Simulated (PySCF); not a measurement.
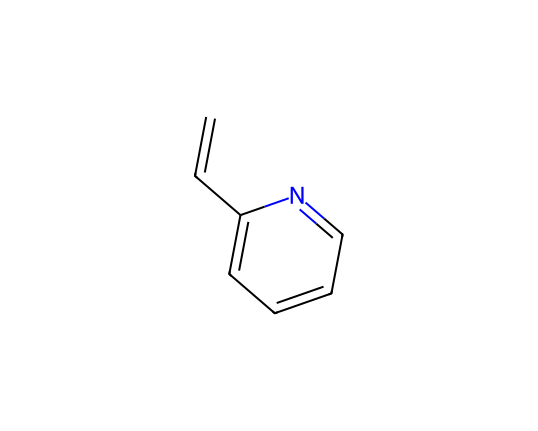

The geometry was computed by an optimisation with GFN2-xTB. No frequency run is at hand to confirm it as a minimum. Properties computed with CAM-B3LYP/def2-SVPD, gas phase (PySCF 2.14.0). Excitations: vertical, linear response.

What is the brightest of the 8 lowest singlets?

6.98 eV.

Give the HOMO energy (Kohn–Sham orbital) at this level.

−8.02 eV.

What is the lowest vertical singlet excitation?

4.71 eV.

Give the LUMO energy (Kohn–Sham orbital) at this level.

−0.30 eV.

Run time: the TDDFT CAM-B3LYP/def2-SVPD run behind this (15 atoms in its input) took 65 s (wall time) on one thread (processor not recorded).
